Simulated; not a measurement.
# CH6AlNOSi: molecular dynamics

Aim: follow the molecule's vibrations and see whether its bonds hold. The start is relaxed first. Runs: 150 steps of 1 fs under a Nosé-Hoover thermostat, set from 3000 K to 9000 K by a schedule; 150 steps of 1 fs at constant energy, with velocities drawn for 700 K. SMILES of the start: O[SiH]1C[NH][AlH]1.

Method: UKS PBE0/STO-3G.

## (1) Starting point

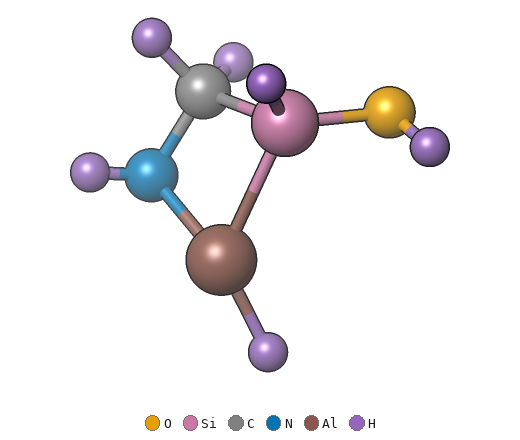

The starting structure, seen from a chosen angle (oxygen amber, silicon pink, carbon grey, nitrogen blue, aluminium brown, hydrogen purple).

Structure file:

```xyz
11

O    -2.1282    0.5136    0.3090
Si   -0.5141    0.8573    0.0195
C     0.5382   -0.2757    1.0203
N     1.2815   -1.1555    0.0504
Al    0.3912   -0.5415   -1.5872
H    -2.6372    1.0080   -0.4660
H    -0.0914    2.2789    0.0623
H    -0.0141   -0.8561    1.7260
H     1.3303    0.3263    1.6443
H     2.2234   -0.9161    0.0104
H    -0.3142   -1.2960   -2.7684
```

## (2) Preparing the start

input.yaml

```yaml
crystal:
  periodic: [false, false, false]
  atoms:
    - { symbol: O, position_ang: [-2.1282, 0.5136, 0.309] }
    - { symbol: Si, position_ang: [-0.5141, 0.8573, 0.0195] }
    - { symbol: C, position_ang: [0.5382, -0.2757, 1.0203] }
    - { symbol: "N", position_ang: [1.2815, -1.1555, 0.0504] }
    - { symbol: Al, position_ang: [0.3912, -0.5415, -1.5872] }
    - { symbol: H, position_ang: [-2.6372, 1.008, -0.466] }
    - { symbol: H, position_ang: [-0.0914, 2.2789, 0.0623] }
    - { symbol: H, position_ang: [-0.0141, -0.8561, 1.726] }
    - { symbol: H, position_ang: [1.3303, 0.3263, 1.6443] }
    - { symbol: H, position_ang: [2.2234, -0.9161, 0.0104] }
    - { symbol: H, position_ang: [-0.3142, -1.296, -2.7684] }
magnetization:
  spin_polarized: true
basis:
  gaussian: { orbitals: STO-3G }
hamiltonian:
  xc: pbe0
relax:
  f_tol: 0.02
  max_steps: 40
output:
  orbitals: {}
```

Started as:

```console
$ dft run input.yaml --threads 1 --pin off --max-ram 2048MiB --backend cpu --events-out ev --progress --plain --runs-dir out
```

Log (excerpt; [...] marks lines left out):

```text
Warning: RAYON_NUM_THREADS=1 ignored (pool sized by the plan → 1); use --threads N
[...]
Functional definition: PBE0
[...]
542 factors; integrals over basis functions are off by at most 1.8e-5 eV
[...]
mean field -18902.29753663 eV, -694.6466220336 hartree, gradient 7.8e-5 eV, S^2 0.000000; 0 other end points of the search recorded, 0 dependent functions left out
[...]
reference -18902.29755484 eV, -694.6466227031 hartree; 27, 27 occupied and 12, 12 virtual orbitals, 542 factors
relax step   1: F+E_penalty+E_count = -18902.29753663 eV  Δ(F+E_penalty+E_count) = +0.000e0 eV  max|allowed force component| = 5.610e0 eV/Å  Δτ_max = 0.0000 Å  (26 SCF iters, accepted)
[...]
relax step   4: F+E_penalty+E_count = -18903.70924368 eV  Δ(F+E_penalty+E_count) = -1.602e-1 eV  max|allowed force component| = 1.433e0 eV/Å  Δτ_max = 0.1969 Å  (26 SCF iters, accepted)
[...]
relax step   7: F+E_penalty+E_count = -18904.01872383 eV  Δ(F+E_penalty+E_count) = -5.935e-2 eV  max|allowed force component| = 4.739e-1 eV/Å  Δτ_max = 0.2000 Å  (26 SCF iters, accepted)
[...]
relax step  10: F+E_penalty+E_count = -18904.04471998 eV  Δ(F+E_penalty+E_count) = -9.195e-4 eV  max|allowed force component| = 4.863e-2 eV/Å  Δτ_max = 0.0155 Å  (28 SCF iters, accepted)
[...]
relax step  11: F+E_penalty+E_count = -18904.04477164 eV  Δ(F+E_penalty+E_count) = -5.166e-5 eV  max|allowed force component| = 6.301e-2 eV/Å  Δτ_max = 0.0188 Å  (26 SCF iters, accepted)
[...]
relax step  12: F+E_penalty+E_count = -18904.04499163 eV  Δ(F+E_penalty+E_count) = -2.200e-4 eV  max|allowed force component| = 7.576e-3 eV/Å  Δτ_max = 0.0046 Å  (23 SCF iters, accepted)
542 factors; integrals over basis functions are off by at most 3.0e-5 eV
[...]
mean field -18904.04499163 eV, -694.7108398204 hartree, gradient 1.2e-5 eV, S^2 0.000000; 1 other end points of the search recorded, 0 dependent functions left out
[...]
reference -18904.04501045 eV, -694.7108405122 hartree; 27, 27 occupied and 12, 12 virtual orbitals, 542 factors
Total energy: -18904.04501045 eV, -694.7108405122 hartree
Atom 0 at    -2.233994     0.565752     0.555726 Å, force     0.000941     0.002540    -0.004682 eV/Å
Atom 1 at    -0.656676     0.795927    -0.118833 Å, force     0.000581    -0.002181    -0.007041 eV/Å
Atom 2 at     0.607016    -0.148953     0.959854 Å, force    -0.002764    -0.002610     0.002230 eV/Å
Atom 3 at     1.197355    -0.995590    -0.126313 Å, force     0.005227    -0.005175     0.003307 eV/Å
Atom 4 at     0.337796    -0.617392    -1.587074 Å, force    -0.006994     0.007576     0.006867 eV/Å
Atom 5 at    -2.806327     1.210822     0.014425 Å, force     0.002205    -0.002697     0.004249 eV/Å
Atom 6 at    -0.369737     2.225459    -0.116138 Å, force    -0.000710     0.000993    -0.000466 eV/Å
Atom 7 at     0.140982    -0.753834     1.760151 Å, force    -0.000291     0.000583     0.000277 eV/Å
Atom 8 at     1.362562     0.492541     1.450052 Å, force     0.000581     0.000426    -0.001311 eV/Å
Atom 9 at     1.963562    -1.628043     0.183395 Å, force     0.000008     0.001361    -0.001621 eV/Å
Atom 10 at     0.522861    -1.203488    -2.954644 Å, force     0.001217    -0.000816    -0.001808 eV/Å
Dipole moment:     0.038727     0.072151    -0.417426 e Å
```

It took 58 s on 1 thread of Arm Neoverse V1, shared host; peak memory 0.2 GiB.

Step by step:

```csv
step,energy from step 1 (eV),largest force component (eV/Å)
1,0.0000,5.6104
2,-1.0098,1.4377
3,-1.2515,0.8984
4,-1.4117,1.4333
5,-1.5436,2.2589
6,-1.6618,0.6002
7,-1.7212,0.4739
8,-1.7393,0.3957
9,-1.7463,0.1200
10,-1.7472,0.0486
11,-1.7472,0.0630
12,-1.7475,0.0076
```

Step 1 is the start.

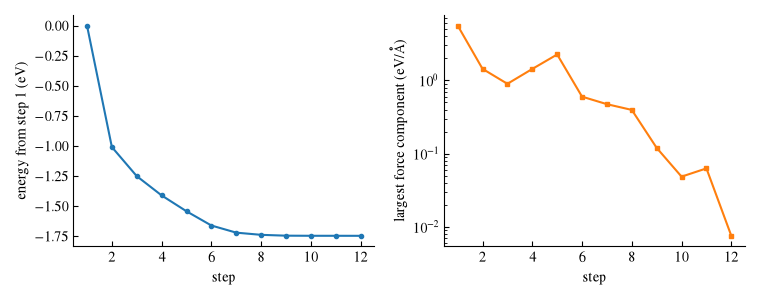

Energy and largest force along the relaxation.

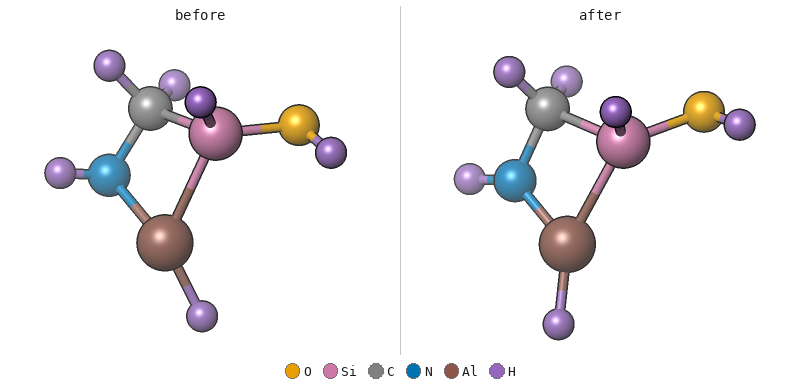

The structure before (left) and after (right), drawn at the same scale.

After: Bond lengths: O1–Si2 1.731 Å, Si2–C3 1.911 Å, C3–N4 1.498 Å, Si2–Al5 2.268 Å, N4–Al5 1.737 Å, O1–H6 1.018 Å, Si2–H7 1.458 Å, C3–H8 1.106 Å, C3–H9 1.106 Å, N4–H10 1.041 Å, Al5–H11 1.499 Å. Angles (14 of 19 angles, heavy atoms first): O1–Si2–C3 108.5°, O1–Si2–Al5 124.7°, C3–Si2–Al5 76.5°, Si2–C3–N4 97.5°, C3–N4–Al5 107.0°, Si2–Al5–N4 78.9°, O1–Si2–H7 108.0°, C3–Si2–H7 110.7°, Al5–Si2–H7 121.7°, Si2–O1–H6 102.8°, Si2–C3–H8 113.6°, Si2–C3–H9 114.5°, N4–C3–H8 112.4°, N4–C3–H9 112.3°.

## (3) Run 1

150 steps of 1 fs under a Nosé-Hoover thermostat, set from 3000 K to 9000 K by a schedule, from the relaxed start.

input.yaml

```yaml
crystal:
  periodic: [false, false, false]
  atoms:
    - { symbol: O, position_ang: [-2.233994, 0.565752, 0.555726] }
    - { symbol: Si, position_ang: [-0.656676, 0.795927, -0.118833] }
    - { symbol: C, position_ang: [0.607016, -0.148953, 0.959854] }
    - { symbol: "N", position_ang: [1.197355, -0.99559, -0.126313] }
    - { symbol: Al, position_ang: [0.337796, -0.617392, -1.587074] }
    - { symbol: H, position_ang: [-2.806327, 1.210822, 0.014425] }
    - { symbol: H, position_ang: [-0.369737, 2.225459, -0.116138] }
    - { symbol: H, position_ang: [0.140982, -0.753834, 1.760151] }
    - { symbol: H, position_ang: [1.362562, 0.492541, 1.450052] }
    - { symbol: H, position_ang: [1.963562, -1.628043, 0.183395] }
    - { symbol: H, position_ang: [0.522861, -1.203488, -2.954644] }
magnetization:
  spin_polarized: true
basis:
  gaussian: { orbitals: STO-3G }
hamiltonian:
  xc: pbe0
md:
  timestep: 1.0
  n_steps: 150
  ensemble: nvt_nose_hoover
  temperature: 3000.0
  initial_velocities: maxwell_boltzmann
  seed: 175987
  temperature_schedule:
    - { n_steps: 37, end_temperature: 3000.0 }
    - { n_steps: 113, end_temperature: 9000.0 }
```

Started as:

```console
$ dft run input.yaml --threads 1 --pin off --max-ram 2048MiB --backend cpu --events-out ev --progress --plain --runs-dir out
```

Log (excerpt; [...] marks lines left out):

```text
Warning: RAYON_NUM_THREADS=1 ignored (pool sized by the plan → 1); use --threads N
[...]
Functional definition: PBE0
[...]
544 factors; integrals over basis functions are off by at most 1.5e-5 eV
[...]
mean field -18904.04500045 eV, -694.7108401446 hartree, gradient 1.1e-5 eV, S^2 0.000000; 0 other end points of the search recorded, 0 dependent functions left out
[...]
reference -18904.04501941 eV, -694.7108408415 hartree; 27, 27 occupied and 12, 12 virtual orbitals, 544 factors
md step     0: t =     0.00 fs  T =  3000.0 K (target 3000.0 K)  F+E_penalty+E_count = -18904.04500045 eV  E_kin = 3.490020 eV  conserved = -18900.55498048 eV  (26 SCF iters)
[...]
md step    18: t =    18.00 fs  T =  1364.2 K (target 3000.0 K)  F+E_penalty+E_count = -18902.07050258 eV  E_kin = 1.587075 eV  conserved = -18900.50575145 eV  (30 SCF iters)
[...]
md step    36: t =    36.00 fs  T =  1596.9 K (target 3000.0 K)  F+E_penalty+E_count = -18902.25948457 eV  E_kin = 1.857693 eV  conserved = -18900.50786502 eV  (29 SCF iters)
[...]
md step    54: t =    54.00 fs  T =  1382.8 K (target 3876.1 K)  F+E_penalty+E_count = -18901.85701711 eV  E_kin = 1.608649 eV  conserved = -18900.49007340 eV  (27 SCF iters)
[...]
md step    72: t =    72.00 fs  T =  1642.7 K (target 4831.9 K)  F+E_penalty+E_count = -18901.89909871 eV  E_kin = 1.910994 eV  conserved = -18900.48789789 eV  (28 SCF iters)
md step    73: t =    73.00 fs  T =  1528.3 K (target 4885.0 K)  F+E_penalty+E_count = -18901.77432740 eV  E_kin = 1.777950 eV  conserved = -18900.51134760 eV  (29 SCF iters)
md step    74: t =    74.00 fs  T =  1399.9 K (target 4938.1 K)  F+E_penalty+E_count = -18901.61378291 eV  E_kin = 1.628613 eV  conserved = -18900.51434964 eV  (29 SCF iters)
```

## (4) More of the same log: dynamics from the start

Output, continued (excerpt; [...] marks lines left out):

```text
md step    75: t =    75.00 fs  T =  1210.1 K (target 4991.2 K)  F+E_penalty+E_count = -18901.35441297 eV  E_kin = 1.407756 eV  conserved = -18900.48867888 eV  (29 SCF iters)
[...]
md step    94: t =    94.00 fs  T =  2391.4 K (target 6000.0 K)  F+E_penalty+E_count = -18902.39445116 eV  E_kin = 2.782068 eV  conserved = -18900.50690677 eV  (27 SCF iters)
[...]
md step   113: t =   113.00 fs  T =  1569.0 K (target 7008.8 K)  F+E_penalty+E_count = -18900.97602627 eV  E_kin = 1.825322 eV  conserved = -18900.49215894 eV  (29 SCF iters)
[...]
md step   132: t =   132.00 fs  T =  2063.7 K (target 8017.7 K)  F+E_penalty+E_count = -18901.17783572 eV  E_kin = 2.400745 eV  conserved = -18900.47268855 eV  (27 SCF iters)
[...]
md step   149: t =   149.00 fs  T =  2958.3 K (target 8920.4 K)  F+E_penalty+E_count = -18901.96410270 eV  E_kin = 3.441461 eV  conserved = -18900.53312472 eV  (28 SCF iters)
[...]
Atom 1 at    -0.503441     0.939124    -0.069586 Å, force    -1.945830     1.046323     1.295385 eV/Å
Atom 2 at     0.736809    -0.152752     0.986507 Å, force     0.574927     7.382849    -0.946435 eV/Å
Atom 3 at     0.786259    -1.047294    -0.097386 Å, force     3.319767    -4.386646     1.132266 eV/Å
Atom 4 at     0.310871    -0.490678    -1.603817 Å, force    -0.667579     2.873688     0.232014 eV/Å
Atom 5 at    -2.687542     0.813884    -0.066024 Å, force    -2.058200     1.658808    -1.249400 eV/Å
Atom 6 at    -0.566636     2.506951     0.075911 Å, force     0.015910    -2.214501     0.002586 eV/Å
Atom 7 at     0.310078    -0.432691     1.880225 Å, force    -1.576395    -1.762000     2.743442 eV/Å
Atom 8 at     1.593273     0.571158     1.317136 Å, force    -0.437029    -2.076020    -0.997114 eV/Å
Atom 9 at     1.260883    -1.949354     0.148290 Å, force    -0.086935    -0.092745    -0.053477 eV/Å
Atom 10 at    -0.306730    -1.564160    -2.212354 Å, force    -0.979558    -2.333766    -2.756748 eV/Å
Dipole moment:     0.379089     0.264524    -0.571104 e Å
```

Wall time 9.6 min (1 thread of Arm Neoverse V1, shared host); peak memory 0.14 GiB.

## (5) What the atoms did

The trajectory, every 8 steps (energies from step 0):

```csv
time (fs),T (K),potential energy change (meV/atom),conserved energy change (meV/atom)
0.0,3000,0.0,0.00
8.0,1335,180.2,3.90
16.0,1412,174.2,4.75
24.0,1821,131.5,2.79
32.0,1080,217.0,6.20
40.0,1724,151.3,3.96
48.0,811,253.9,5.57
56.0,1617,173.5,3.34
64.0,1911,149.8,2.76
72.0,1643,195.1,6.10
80.0,2005,166.4,3.61
88.0,959,291.8,7.17
96.0,2147,183.0,6.97
104.0,2276,184.3,3.95
112.0,1882,243.2,4.61
120.0,2738,164.3,4.79
128.0,1940,266.1,6.26
136.0,2503,219.9,5.74
144.0,2004,286.9,6.39
150.0,2670,224.0,4.37
```

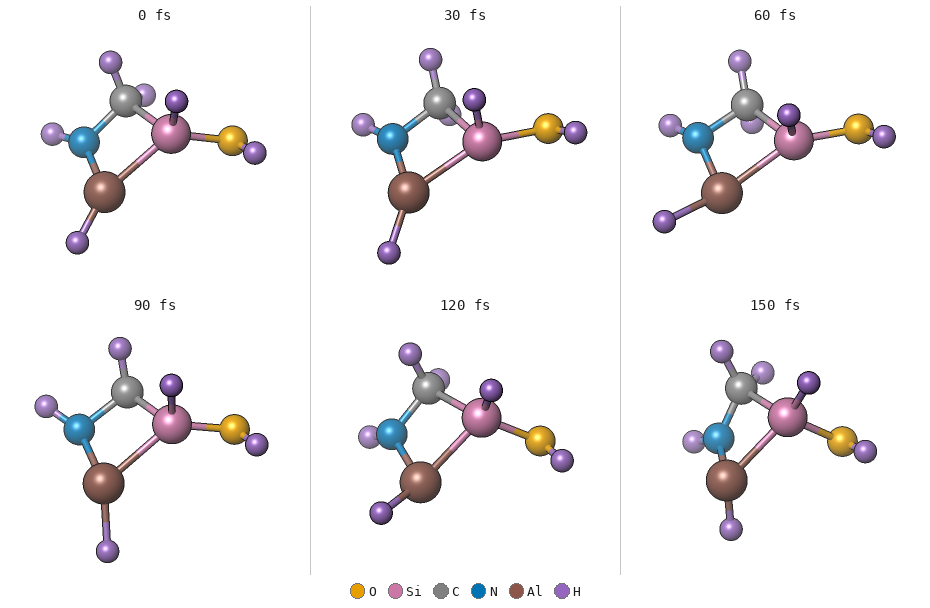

The system at six times, viewed from a chosen angle. Sticks join atoms within a bonding distance in each frame.

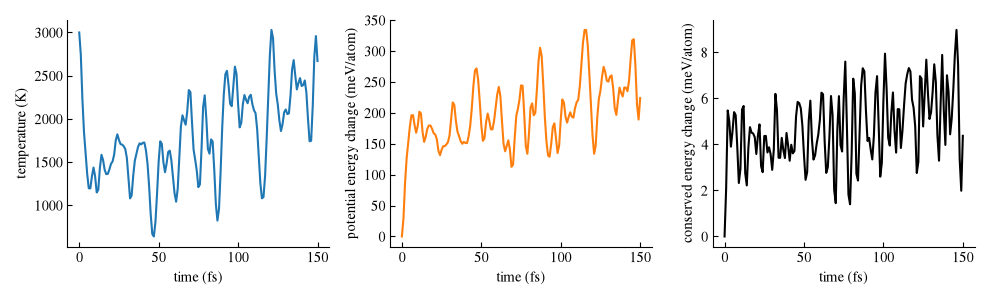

Time series of the run, each on its own scale.

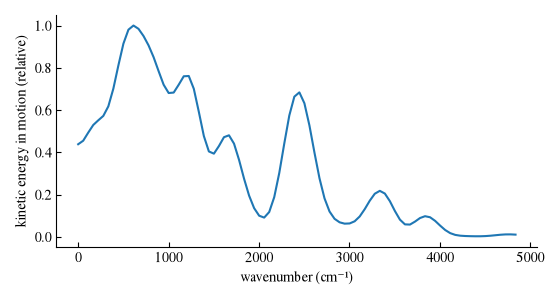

Power spectrum of the mass-weighted velocities; a run of 150 fs resolves no finer than about 440 cm⁻¹.

Maxima of the velocity power spectrum (cm⁻¹, relative height; resolution about 440 cm⁻¹): 610 (100), 1220 (76), 1670 (48), 2450 (68).

## (6) Positions and forces

Positions (Å) and forces (eV/Å):

```xyz
11
time_fs=19.0 T=1415 dE=1.9169
O    -2.187    0.716    0.724    0.928   -1.735    0.615
Si   -0.740    0.685   -0.180    1.945    1.772    0.254
C     0.512   -0.249    0.979   -1.000    1.147    0.298
N     1.245   -0.912   -0.093   -0.946   -0.271   -2.829
Al    0.417   -0.566   -1.652    0.297   -4.854   -0.319
H    -2.611    1.438    0.237   -2.072    2.167   -0.987
H    -0.302    2.123   -0.447   -0.624   -1.095    0.633
H    -0.269   -0.791    1.616    1.758   -0.503   -0.459
H     1.204    0.297    1.646   -0.504    0.264    0.227
H     2.186   -1.321   -0.009    0.406   -0.282    1.298
H     0.508   -2.035   -2.616   -0.189    3.390    1.271
11
time_fs=38.0 T=1717 dE=1.6503
O    -2.253    0.827    0.832    1.243   -1.131   -0.748
Si   -0.779    0.693   -0.205   -0.723    0.885    1.235
C     0.399   -0.280    0.928    1.336   -3.672    0.196
N     1.377   -0.794   -0.148   -0.521   -0.626   -0.798
Al    0.476   -0.726   -1.647   -1.593    1.818    4.205
H    -2.814    1.580    0.465   -0.004    0.469   -0.621
H    -0.208    2.106   -0.016   -0.491   -1.356   -0.571
H     0.155   -1.273    1.574   -0.054    3.313   -1.147
H     0.983    0.451    1.463    0.400    0.183    1.618
H     2.091   -1.506    0.166   -0.335    0.560    0.212
H     0.584   -0.632   -3.014    0.742   -0.441   -3.582
11
time_fs=56.0 T=1617 dE=1.9090
O    -2.227    0.870    0.760   -1.592   -0.083    0.569
Si   -0.814    0.655   -0.132    1.017   -2.742   -1.157
C     0.497   -0.259    0.898   -1.443   -3.818   -1.831
N     1.438   -0.809   -0.181   -0.848    0.861    0.032
Al    0.403   -0.699   -1.632    0.976    0.583    1.602
H    -2.789    1.605    0.313    0.695   -0.549    0.000
H    -0.453    1.911   -0.509    1.027    2.800   -0.424
H    -0.019   -1.302    1.116    0.696    2.862    1.798
H     1.077    0.239    1.651    0.087    0.163    1.550
H     2.114   -1.439    0.330   -0.174    0.176   -0.867
H     1.392   -0.666   -2.735   -0.440   -0.253   -1.271
11
time_fs=75.0 T=1210 dE=2.6906
O    -2.287    0.826    0.695    0.391    1.226   -3.240
Si   -0.733    0.593   -0.161    0.374    3.285    2.801
C     0.581   -0.314    1.041   -3.799   -0.831   -3.033
N     1.312   -0.795   -0.163    1.520   -2.418   -0.772
Al    0.407   -0.586   -1.618   -1.973   -3.346   -3.545
H    -2.653    1.476   -0.091    0.077   -1.300    2.102
H    -0.125    2.079   -0.194   -1.113   -2.305    0.029
H    -0.041   -0.995    1.774    2.455    1.150   -1.281
H     1.162    0.497    1.320    1.386    1.796    3.177
H     2.273   -1.236   -0.113   -0.661    0.321    0.981
H     0.029   -1.631   -3.017    1.344    2.423    2.781
11
time_fs=94.0 T=2391 dE=1.6505
O    -2.284    0.679    0.484   -2.587    0.349    0.223
Si   -0.686    0.712   -0.018    0.697   -2.823   -2.952
C     0.633   -0.175    0.989   -1.216   -2.727   -1.368
N     1.340   -0.960   -0.153   -0.872    1.158   -0.844
Al    0.322   -0.605   -1.642    0.779    1.763    5.113
H    -2.812    1.280   -0.191    1.088   -0.865    0.893
H    -0.256    1.964    0.097    1.058    4.048   -0.022
H    -0.015   -0.984    1.545    2.435    1.961    0.572
H     1.296    0.599    1.441   -0.370   -1.246    1.045
H     2.366   -1.156    0.030   -0.807    0.026   -0.007
H    -0.023   -1.358   -2.759   -0.204   -1.643   -2.652
11
time_fs=112.0 T=1882 dE=2.6751
O    -2.384    0.488    0.383    2.022    0.632   -0.162
Si   -0.584    0.888   -0.033   -3.090    0.349    0.119
C     0.770   -0.226    0.978    3.165    3.004   -1.693
N     1.224   -0.990   -0.226    1.323   -0.468    1.173
Al    0.223   -0.633   -1.509    0.312    1.337   -2.100
H    -2.967    0.979   -0.335    1.302   -0.143    0.458
H    -0.532    2.479   -0.166    0.361   -2.556    0.632
H     0.641   -1.098    1.542   -1.703   -0.751    3.622
H     1.774    0.341    1.347   -3.082   -0.992   -0.311
H     1.919   -1.701    0.089    0.062   -0.036   -0.482
H     1.098   -0.729   -2.699   -0.673   -0.376   -1.255
11
time_fs=131.0 T=2056 dE=2.8450
O    -2.127    0.351    0.312   -1.944   -1.641    2.304
Si   -0.614    0.886   -0.022    4.858   -0.990   -1.015
C     0.704   -0.085    1.000    3.798    1.460   -3.453
N     1.191   -1.154   -0.106   -3.016    2.288   -0.622
Al    0.204   -0.539   -1.556    0.783   -0.958   -2.584
H    -2.548    0.988   -0.296   -2.230    1.149   -1.226
H    -0.388    2.218    0.321   -0.145    1.823    0.090
H     0.212   -0.235    1.940    0.344   -1.817    1.471
H     1.741    0.543    1.127   -3.386   -1.294    0.448
H     1.460   -2.114    0.185    0.073   -0.205    0.555
H    -0.061   -0.796   -3.351    0.864    0.185    4.031
11
time_fs=150.0 T=2670 dE=2.4641
O    -2.119    0.174    0.401    3.841   -0.096    0.598
Si   -0.503    0.939   -0.070   -1.946    1.046    1.295
C     0.737   -0.153    0.987    0.575    7.383   -0.946
N     0.786   -1.047   -0.097    3.320   -4.387    1.132
Al    0.311   -0.491   -1.604   -0.668    2.874    0.232
H    -2.688    0.814   -0.066   -2.058    1.659   -1.249
H    -0.567    2.507    0.076    0.016   -2.215    0.003
H     0.310   -0.433    1.880   -1.576   -1.762    2.743
H     1.593    0.571    1.317   -0.437   -2.076   -0.997
H     1.261   -1.949    0.148   -0.087   -0.093   -0.053
H    -0.307   -1.564   -2.212   -0.980   -2.334   -2.757
```

Reading of run 1. The set-point goes from 3000 to 9000 K in 150 fs, and the last tenth of the run averages 2350 K. Such a rate, of order 10^17 K/s, is far beyond any furnace or quench, and the atoms lag the set-point. The conserved energy strays from its start by at most 8.98 meV/atom, 4.7 % of the mean kinetic energy, fair for a step of 1 fs. The bonding pattern survives the run.

[end of part 1 of 2]
